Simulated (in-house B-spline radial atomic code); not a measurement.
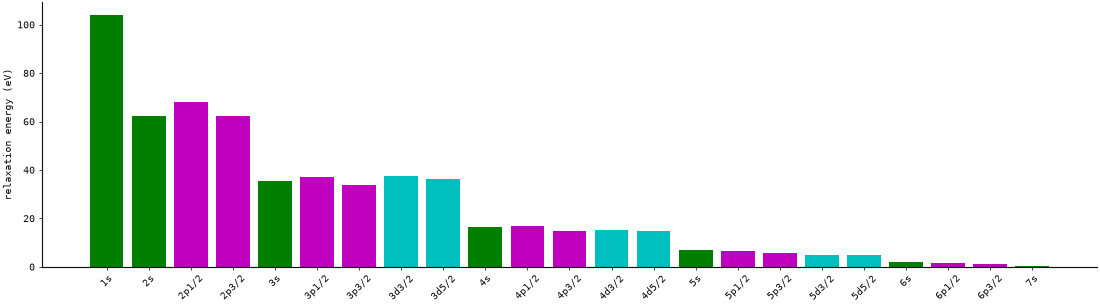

The protactinium ion Pa⁺ in the configuration [Rn] 5f2 7s2 (open shells shared over both j by 2j + 1). The calculation used an in-house B-spline radial code at this level: Dirac-Hartree-Fock, average of configuration, Fermi nucleus, basis-set limit. One electron is taken from each of the shells shown in turn, and the ion is relaxed; bars are coloured by l. The plot shows the relaxation energy, Koopmans' value −ε less the difference of self-consistent energies.

Which hole relaxes most, and what are the binding energies?

Answer. Among the shells shown the largest bar is that of 1s. 1s: −ε = 113.4 keV, relaxed 113.3 keV, relaxation 104.0 eV; 2s: −ε = 21.29 keV, relaxed 21.22 keV, relaxation 62.5 eV; 2p1/2: −ε = 20.49 keV, relaxed 20.42 keV, relaxation 68.2 eV; 2p3/2: −ε = 16.86 keV, relaxed 16.80 keV, relaxation 62.4 eV; 3s: −ε = 5441 eV, relaxed 5406 eV, relaxation 35.5 eV; 3p1/2: −ε = 5081 eV, relaxed 5044 eV, relaxation 37.1 eV; 3p3/2: −ε = 4238 eV, relaxed 4205 eV, relaxation 33.8 eV; 3d3/2: −ε = 3669 eV, relaxed 3631 eV, relaxation 37.5 eV.

Run times: 24 timed runs behind this took 1.3 to 2 s of wall time each (median 1.4 s), on one thread (processor not recorded).
